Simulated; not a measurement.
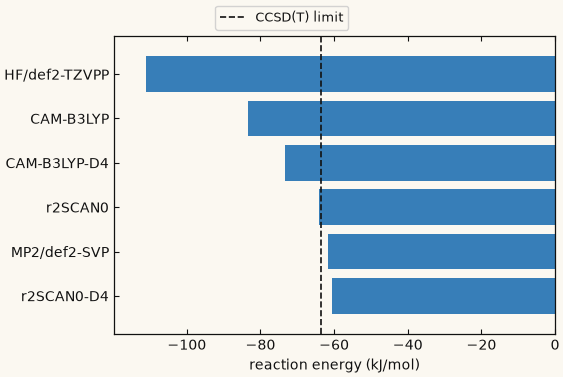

Electronic reaction energy of CH₁₀AlBSi₂ (CB[SiH2][SiH2][AlH2]) + HCl (Cl) → AlSiH₄Cl ([AlH2][SiH2]Cl) + CH₇BSi (CB[SiH3]) (SMILES in brackets) at several levels (functionals in def2-TZVPP unless a basis is named), isolated molecules at PBE0-D4 triple-zeta geometries, minima by their frequencies, no zero-point or thermal terms. The line is frozen-core CCSD(T) at the basis limit (MP2 extrapolated from triple and quadruple zeta, plus CCSD(T) less MP2 in a smaller set). No dispersion term is added to CAM-B3LYP and r2SCAN0. The distance of MP2/def2-SVP to the limit includes basis error.

**What range do the values span, the line included?**

From −111.0 kJ/mol (HF/def2-TZVPP) to −60.5 kJ/mol (r2SCAN0-D4).

**What do zero-point energy and temperature add?**

Zero-point change 2.2 kJ/mol; at 298.15 K and 1 bar the CCSD(T) limit plus thermal terms gives an enthalpy of reaction of −63.2 and a free energy of −77.2 kJ/mol (harmonic PBE0-D4 modes, ideal gas).

Note: one conformer of each flexible molecule.
